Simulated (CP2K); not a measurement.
# Core excitations of vinylacetaldehyde

Where do the core excitations of vinylacetaldehyde lie (C K edge), and which settings decide that?

Method: linear-response TDDFT with core-valence separation, all-electron GAPW, in CP2K 2026.2.

### Step 1. Set-up

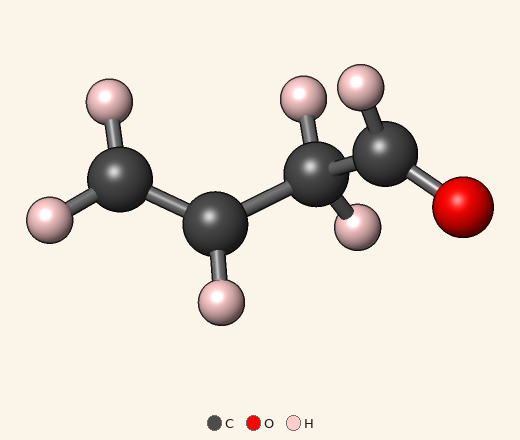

Start, viewed tilted; carbon dark grey, oxygen red, hydrogen pink.

Bond lengths: C1–C2 1.339 Å, C2–C3 1.498 Å, C3–C4 1.509 Å, C4–O5 1.228 Å, C1–H6 1.086 Å, C1–H7 1.087 Å, C2–H8 1.090 Å, C3–H9 1.095 Å, C3–H10 1.095 Å, C4–H11 1.104 Å. Angles: C1–C2–C3 124.3°, C1–C2–H8 119.0°, C3–C2–H8 116.6°, C2–C1–H6 122.1°, C2–C1–H7 120.6°, H6–C1–H7 117.3°, C2–C3–C4 108.8°, C2–C3–H9 112.6°, C2–C3–H10 109.9°, C4–C3–H9 108.3°, C4–C3–H10 109.1°, H9–C3–H10 108.0°, C3–C4–O5 123.6°, C3–C4–H11 115.6°.

### Step 2. Relaxing the start structure

The start structure is a rough guess, built from the bonding pattern.

File run.inp:

```
&GLOBAL
  PROJECT mol
  RUN_TYPE GEO_OPT
  PRINT_LEVEL LOW
  PREFERRED_DIAG_LIBRARY SCALAPACK
&END GLOBAL
&MOTION
  &GEO_OPT
    OPTIMIZER BFGS
    MAX_ITER 60
    MAX_FORCE 6.0E-4
    MAX_DR 6.0E-3
    RMS_DR 3.0E-3
  &END GEO_OPT
&END MOTION
&FORCE_EVAL
  &DFT
    BASIS_SET_FILE_NAME BASIS_MOLOPT_UZH
    POTENTIAL_FILE_NAME POTENTIAL_UZH
    CHARGE 0
    &MGRID
      CUTOFF 320
      REL_CUTOFF 40
    &END MGRID
    &SCF
      EPS_SCF 1.0E-6
      MAX_SCF 60
    &END SCF
    &XC
      &XC_FUNCTIONAL PBE
      &END XC_FUNCTIONAL
    &END XC
  &END DFT
  &SUBSYS
    &CELL
      ABC 13 13 13
      PERIODIC XYZ
    &END CELL
    &TOPOLOGY
      &CENTER_COORDINATES
      &END CENTER_COORDINATES
    &END TOPOLOGY
    &COORD
      C    -1.818900   -0.159000    0.125500
      C    -0.659400    0.061000   -0.507700
      C     0.575900    0.592600    0.152300
      C     1.652200   -0.463100    0.093800
      O     2.611300   -0.415300   -0.671500
      H    -1.943000    0.037700    1.186100
      H    -2.681300   -0.539600   -0.414900
      H    -0.593100   -0.144000   -1.575800
      H     0.411500    0.856800    1.201800
      H     0.923100    1.488800   -0.371800
      H     1.521500   -1.315900    0.782400
    &END COORD
    &KIND C
      BASIS_SET TZV2P-MOLOPT-PBE-GTH-q4
      POTENTIAL GTH-PBE-q4
    &END KIND
    &KIND O
      BASIS_SET TZV2P-MOLOPT-PBE-GTH-q6
      POTENTIAL GTH-PBE-q6
    &END KIND
    &KIND H
      BASIS_SET TZV2P-MOLOPT-PBE-GTH-q1
      POTENTIAL GTH-PBE-q1
    &END KIND
  &END SUBSYS
&END FORCE_EVAL
```

Started as:

```bash
$ OMP_NUM_THREADS=2 cp2k.psmp -i run.inp -o run.out
```

Numbers of over 12 decimals in the logs are rounded to 6 here.

What it wrote:

```text
 [... set-up and first SCF ...]
    16 DIIS/Diag.  0.16E-05    1.4     0.00000099       -42.3022056701 -9.24E-12
  *** SCF run converged in    16 steps ***
  Electronic density on regular grids:        -28.0000000486       -0.0000000486
  Core density on regular grids:               27.9999999982       -0.0000000018
  Total charge density on r-space grids:       -0.0000000505
  Total charge density g-space grids:          -0.0000000505
  Overlap energy of the core charge distribution:               2.93281e-06
[...]
Total charge density on r-space grids:        0.0000000559
  Total charge density g-space grids:           0.0000000559
  Overlap energy of the core charge distribution:               2.77599e-06
  Self energy of the core charge distribution:               -103.306353
  Core Hamiltonian energy:                                     31.383465
  Hartree energy:                                              42.156634
  Exchange-correlation energy:                                -12.537197
  Total energy:                                               -42.303448
 ENERGY| Total FORCE_EVAL ( QS ) energy [hartree]            -42.303448
```

Run time: 4.7 min. Hardware: 2 threads of Arm Neoverse V1, shared host; peak memory 1.2 GiB; 8 min of CPU time.

The optimisation converged. Bond lengths (Å): C1–C2 1.337, C2–C3 1.508, C3–C4 1.520, C4–O5 1.219, C–H 1.090 to 1.119.

### Step 3. C K edge, PBEh(45%), aug-cc-pVDZ

One atom of each bonding pattern is excited: C1 (bonded to C and 2 H), C2 (bonded to 2 C and H), C3 (bonded to 2 C and 2 H) and C4 (bonded to C, O and H).

File run.inp:

```
&GLOBAL
  PROJECT mol
  RUN_TYPE ENERGY
  PRINT_LEVEL LOW
  PREFERRED_DIAG_LIBRARY SCALAPACK
&END GLOBAL
&FORCE_EVAL
  &DFT
    BASIS_SET_FILE_NAME EMSL_BASIS_SETS
    POTENTIAL_FILE_NAME POTENTIAL
    AUTO_BASIS RI_XAS MEDIUM
    CHARGE 0
    &MGRID
      CUTOFF 300
      REL_CUTOFF 50
      NGRIDS 5
    &END MGRID
    &QS
      METHOD GAPW
    &END QS
    &POISSON
      PERIODIC NONE
      PSOLVER WAVELET
    &END POISSON
    &SCF
      SCF_GUESS ATOMIC
      EPS_SCF 1.0E-07
      MAX_SCF 60
    &END SCF
    &XC
      &XC_FUNCTIONAL
        &HYB_GGA_XC_PBEH
          _BETA 0.45
        &END HYB_GGA_XC_PBEH
      &END XC_FUNCTIONAL
      &HF
        FRACTION 0.45
        &MEMORY
          MAX_MEMORY 4800
        &END MEMORY
      &END HF
    &END XC
    &XAS_TDP
      &DONOR_STATES
        DEFINE_EXCITED BY_INDEX
        ATOM_LIST 1 2 3 4
        STATE_TYPES 1s 1s 1s 1s
        N_SEARCH 5
        LOCALIZE
      &END DONOR_STATES
      TAMM_DANCOFF T
      N_EXCITED 30
      GRID C 150 200
      &KERNEL
        RI_REGION 3
        &XC_FUNCTIONAL
          &HYB_GGA_XC_PBEH
            _BETA 0.45
          &END HYB_GGA_XC_PBEH
        &END XC_FUNCTIONAL
        &EXACT_EXCHANGE
          FRACTION 0.45
        &END EXACT_EXCHANGE
      &END KERNEL
    &END XAS_TDP
    &LOCALIZE
    &END LOCALIZE
  &END DFT
  &SUBSYS
    &CELL
      ABC 14 14 14
      PERIODIC NONE
    &END CELL
    &TOPOLOGY
      &CENTER_COORDINATES
      &END CENTER_COORDINATES
    &END TOPOLOGY
    &COORD
      C    -1.812499   -0.175532    0.121220
      C    -0.666187    0.090291   -0.514189
      C     0.584148    0.618284    0.142431
      C     1.650933   -0.464191    0.103737
      O     2.608117   -0.461125   -0.651552
      H    -1.928552    0.003204    1.191760
      H    -2.677727   -0.566639   -0.413711
      H    -0.585149   -0.103563   -1.587190
      H     0.375734    0.879022    1.191243
      H     0.970961    1.499621   -0.387963
      H     1.480220   -1.319371    0.804214
    &END COORD
    &KIND C
      BASIS_SET aug-cc-pVDZ
      POTENTIAL ALL
    &END KIND
    &KIND O
      BASIS_SET aug-cc-pVDZ
      POTENTIAL ALL
    &END KIND
    &KIND H
      BASIS_SET aug-cc-pVDZ
      POTENTIAL ALL
    &END KIND
  &END SUBSYS
&END FORCE_EVAL
```

What it wrote:

```text
[banner, memory and clock lines left out]
 [... set-up lines ...]
 [... banner ...]
 TOTAL NUMBERS AND MAXIMUM NUMBERS
  Total number of            - Atomic kinds:                                   3
                             - Atoms:                                         11
                             - Shell sets:                                    70
                             - Shells:                                        75
                             - Primitive Cartesian functions:                127
                             - Cartesian basis functions:                    179
                             - Spherical basis functions:                    169
  Maximum angular momentum of the orbital basis functions:                     2
 SCF PARAMETERS         Density guess:                                    ATOMIC
                        max_scf:                                              60
                        max_scf_history:                                       0
                        max_diis:                                              4
                        eps_scf:                                        1.00E-07
                        eps_scf_history:                                0.00E+00
                        eps_diis:                                       1.00E-01
                        eps_eigval:                                     1.00E-05
                        level_shift [a.u.]:                             0.000000
                        Mixing method:                           DIRECT_P_MIXING
                        No outer SCF
 Extrapolation method: initial_guess
 Number of electrons:                                                         38
 Number of occupied orbitals:                                                 19
 Number of molecular orbitals:                                                19
 Number of orbital functions:                                                169
 Number of independent orbital functions:                                    169
 SCF WAVEFUNCTION OPTIMIZATION
  Step     Update method      Time    Convergence         Total energy    Change
     1 P_Mix/Diag. 0.40E+00   12.4     0.67301254      -232.1071263547 -2.32E+02
     2 P_Mix/Diag. 0.40E+00    3.4     0.26037929      -231.4813120691  6.26E-01
     3 P_Mix/Diag. 0.40E+00    3.5     0.15607435      -231.2182765001  2.63E-01
     4 P_Mix/Diag. 0.40E+00    3.4     0.09340252      -231.1034486200  1.15E-01
     5 DIIS/Diag.  0.70E-02    3.5     0.08489510      -231.0505486931  5.29E-02
     6 DIIS/Diag.  0.72E-02    3.5     0.05092615      -230.9947486834  5.58E-02
     7 DIIS/Diag.  0.21E-01    3.5     0.07254412      -230.9933424469  1.41E-03
     8 DIIS/Diag.  0.10E-02    3.5     0.00550702      -230.9949321154 -1.59E-03
     9 DIIS/Diag.  0.39E-03    3.5     0.00153869      -230.9949369479 -4.83E-06
    10 DIIS/Diag.  0.66E-04    3.5     0.00003760      -230.9949373603 -4.12E-07
    11 DIIS/Diag.  0.55E-04    3.5     0.00003837      -230.9949373681 -7.80E-09
    12 DIIS/Diag.  0.42E-04    3.5     0.00001418      -230.9949373698 -1.62E-09
    13 DIIS/Diag.  0.16E-04    3.5     0.00000758      -230.9949373706 -7.95E-10
    14 DIIS/Diag.  0.35E-05    3.5     0.00000184      -230.9949373707 -1.62E-10
    15 DIIS/Diag.  0.37E-05    3.5     0.00000132      -230.9949373707 -5.46E-12
    16 DIIS/Diag.  0.46E-06    3.5     0.00000041      -230.9949373707 -4.23E-12
    17 DIIS/Diag.  0.27E-06    3.5     0.00000024      -230.9949373707 -5.97E-13
    18 DIIS/Diag.  0.25E-06    3.5     0.00000009      -230.9949373707  2.84E-14
  *** SCF run converged in    18 steps ***
  Electronic density on regular grids:        -28.6786623650        9.3213376350
  Core density on regular grids:               38.0000000000       -0.0000000000
  Hard and soft densities (Lebedev):         -192.8766321403     -183.5552940975
  Total Rho_soft + Rho1_hard - Rho1_soft      -38.0000004079
  Total charge density (r-space):              -0.0000004079
  Total Rho_soft + Rho0_soft (g-space):        -0.0000004755
  Overlap energy of the core charge distribution:               1.0263e-05
  Self energy of the core charge distribution:               -197.823950
  Core Hamiltonian energy:                                    -33.064814
  Hartree energy:                                              72.207924
  Exchange-correlation energy:                                 -7.653535
  Hartree-Fock Exchange energy:                               -13.952976
  GAPW| Exc from hard and soft atomic rho1:                   -10.584725
  GAPW| local Eh = 1 center integrals:                        -40.122871
  Total energy:                                              -230.994937
  !===========================================================================!
  !                              XAS TDP                                      !
  !    Starting TDDFPT driven X-rays absorption spectroscopy calculations     !
  !===========================================================================!
  # Create and initialize the XAS_TDP environment
 LOCALIZE| The spread relative to a set of orbitals is computed
 LOCALIZE| Orbitals to be localized: Those with index between          1 and        5
 LOCALIZE| Spread defined by the Berry phase operator
 LOCALIZE| Optimal unitary transformation generated by Jacobi algorithm
  XAS_TDP| Reference calculation: Restricted Closed-Shell Kohn-Sham
  XAS_TDP| Tamm-Dancoff Approximation (TDA): On
  XAS_TDP| Transition Dipole Representation: VELOCITY
  XAS_TDP| EPS_PGF_XAS: 1.0E-05 (= EPS_PGF_ORB)
  XAS_TDP| EPS_FILTER: 1.0E-10
  XAS_TDP| Radial Grid(s) Info: Kind,  na,  nr
                                   C, 150, 200
  XAS_TDP| RI Region's Radius:  3.00 Ang
  XAS_TDP| XC Kernel Functional(s) used for the kernel:
 [... set-up lines ...]
  XAS_TDP| Exact Exchange Kernel: Yes
  EXACT_EXCHANGE| Scale: 0.450
  EXACT_EXCHANGE| Potential : Coulomb
  EXACT_EXCHANGE| EPS_SCREENING: 1.0E-08
  XAS_TDP| Overlap matrix occupation:  1.00
  # Localizing core orbitals for better identification
    Spread Functional     sum_in -w_i ln(|z_in|^2)    sum_in w_i(1-|z_in|^2)
                          sum_in w_i(1-|z_in|^2)/n
    Initial Spread (Berry) :                 0.4887081076        0.4882304196
                                             0.0976460839
    Localization by iterative Jacobi rotation
    Localization  for spin   1 converged in      2 iterations
    Spread Functional     sum_in -w_i ln(|z_in|^2)    sum_in w_i(1-|z_in|^2)
                          sum_in w_i(1-|z_in|^2)/n
    Total Spread (Berry) :                   0.4471783922        0.4467874725
                                             0.0893574945
  # Diagonalize localized MOs wrt the KS matrix in the subspace of each excited
    atom for better donor state identification.
  # Assign the relevant subset of the    5  lowest energy MOs to excited atoms
                    Associated    Associated        Distance to   MO spread (Ang^2)
  Spin  MO index    atom index     atom kind    MO center (Ang)   -w_i ln(|z_ij|^2)
     1         2             4             C          1.045E-04           2.755E-02
     1         3             2             C          8.970E-06           2.756E-02
     1         4             3             C          1.182E-05           2.757E-02
     1         5             1             C          2.517E-06           2.757E-02
  # Integrating the xc kernel on the atomic grids ...
      Excited atom, natoms in RI_REGION:
                 1                    7
                 2                   10
                 3                   10
                 4                    8
  # Computing the RI 3-center Coulomb integrals ...
  # Computing the RI 3-center Exchange integrals for batch    1(/   2) of 2 atoms of kind: C
  # Start of calculations for donor state of type 1s for atom   2 of kind C
    The following localized MO(s) have been associated with the donor state(s)
    based on the overlap with the components of a minimal STO basis:
                                             Spin   MO index     overlap(sum)
                                                1          3          0.98740
    The next best overlap for spin 1 is 0.00000 for MO with index    1
    Mulliken population analysis retricted to the associated MO(s) yields:
                                                  Spin  MO index     charge
                                                     1         3      0.987
    Calculations done:
    First singlet XAS excitation energy (eV):                281.266644
  # Start of calculations for donor state of type 1s for atom   3 of kind C
    The following localized MO(s) have been associated with the donor state(s)
    based on the overlap with the components of a minimal STO basis:
                                             Spin   MO index     overlap(sum)
                                                1          4          0.98804
    The next best overlap for spin 1 is 0.00000 for MO with index    1
    Mulliken population analysis retricted to the associated MO(s) yields:
                                                  Spin  MO index     charge
                                                     1         4      0.987
    Calculations done:
    First singlet XAS excitation energy (eV):                282.722523
  # Computing the RI 3-center Exchange integrals for batch    2(/   2) of 2 atoms of kind: C
  # Start of calculations for donor state of type 1s for atom   1 of kind C
    The following localized MO(s) have been associated with the donor state(s)
    based on the overlap with the components of a minimal STO basis:
                                             Spin   MO index     overlap(sum)
                                                1          5          0.98778
    The next best overlap for spin 1 is 0.00000 for MO with index    1
    Mulliken population analysis retricted to the associated MO(s) yields:
                                                  Spin  MO index     charge
                                                     1         5      0.987
    Calculations done:
    First singlet XAS excitation energy (eV):                280.892586
  # Start of calculations for donor state of type 1s for atom   4 of kind C
    The following localized MO(s) have been associated with the donor state(s)
    based on the overlap with the components of a minimal STO basis:
                                             Spin   MO index     overlap(sum)
                                                1          2          0.99519
    The next best overlap for spin 1 is 0.00000 for MO with index    1
    Mulliken population analysis retricted to the associated MO(s) yields:
                                                  Spin  MO index     charge
                                                     1         2      0.995
    Calculations done:
    First singlet XAS excitation energy (eV):                281.601901
  !===========================================================================!
  !     End of TDDFPT driven X-rays absorption spectroscopy calculations      !
  !===========================================================================!
 ENERGY| Total FORCE_EVAL ( QS ) energy [hartree]           -230.994937
```

The job ended after 91 s (2 threads; peak memory 1.9 GiB).

169 basis functions. The leading line of an atom is its first one with 35 % of the strongest within 2.5 eV of its lowest line over the strength cut. The first lines with a strength over 0.0015, states within 0.01 eV together:

| atom | energy (eV) | states | strength, one atom |
| --- | --- | --- | --- |
| C1 (bonded to C and 2 H) | 280.89 | 1 | 0.0500 |
|  | 284.14 | 1 | 0.0067 |
|  | 284.48 | 1 | 0.0119 |
|  | 284.72 | 1 | 0.0065 |
|  | 285.35 | 1 | 0.0032 |
|  | 286.04 | 1 | 0.0053 |
|  | 286.16 | 1 | 0.0021 |
| C2 (bonded to 2 C and H) | 281.27 | 1 | 0.0516 |
|  | 283.97 | 1 | 0.0115 |
|  | 284.74 | 1 | 0.0137 |
|  | 285.87 | 1 | 0.0020 |
|  | 286.45 | 1 | 0.0022 |
|  | 286.53 | 1 | 0.0020 |
|  | 287.23 | 1 | 0.0032 |
| C3 (bonded to 2 C and 2 H) | 284.30 | 1 | 0.0027 |
|  | 284.47 | 1 | 0.0132 |
|  | 284.91 | 1 | 0.0179 |
|  | 285.78 | 1 | 0.0034 |
|  | 286.04 | 1 | 0.0074 |
|  | 286.18 | 1 | 0.0069 |
|  | 286.64 | 1 | 0.0030 |
| C4 (bonded to C, O and H) | 281.60 | 1 | 0.0690 |
|  | 286.70 | 1 | 0.0155 |
|  | 286.91 | 1 | 0.0087 |
|  | 287.58 | 1 | 0.0016 |
|  | 288.83 | 1 | 0.0033 |
|  | 288.97 | 1 | 0.0051 |
|  | 289.29 | 1 | 0.0050 |

On this uncorrected scale the thresholds (GW2X ionisation energy less its shift, from the run below) lie at C1 286.2, C2 286.7, C3 286.5 and C4 288.7 eV; lines above them are discretised continuum.

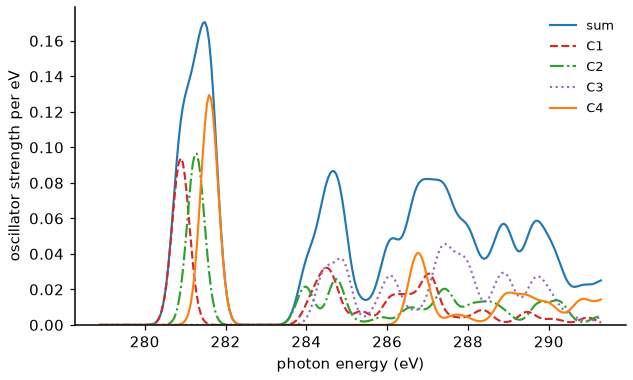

The C K spectrum of all atoms, Gaussian full width 0.5 eV.

(Part 1 of 2 ends here.)

[Banner, clock and machine lines of the logs are left out without a mark of their own.]

[Logs are printed without paths, hosts, clocks, repeated set-up lines and the standing remarks that a program may print on its own settings, such as how far it seeks lower states.]

[Hosts, paths, dates, database ids (printed as entryN), source tags and the programs' standing remarks are cut or masked in the printed files.]
